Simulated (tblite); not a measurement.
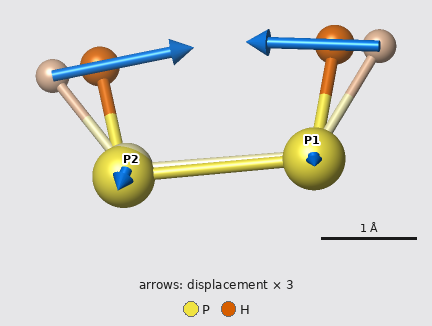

This is a relaxation of P2H2. The starting structure is drawn faded, the final one solid; blue arrows show the displacements, 3 times their true length. The two geometries are superimposed by the best rigid fit.

Style: ball-and-stick. Shown at a tilt.

Theory: GFN2-xTB geometry optimisation, gas phase in tblite. 

> What happened in the run?

The energy falls by 9.81 kcal/mol in 15 geometry steps. The largest move after the best rigid fit is that of an H atom, 0.51 Å. Largest moves by element: H 0.51 Å, P 0.09 Å. Among the contacts that change: H–P 1.459 → 1.403 Å, P–P 1.993 → 2.028 Å. Bond angles that change, for instance: P–P–H 123.0° → 99.8°, P–P–H 118.5° → 99.8°. The run took 0.06 s on 1 thread of Arm Neoverse N1 (shared host).
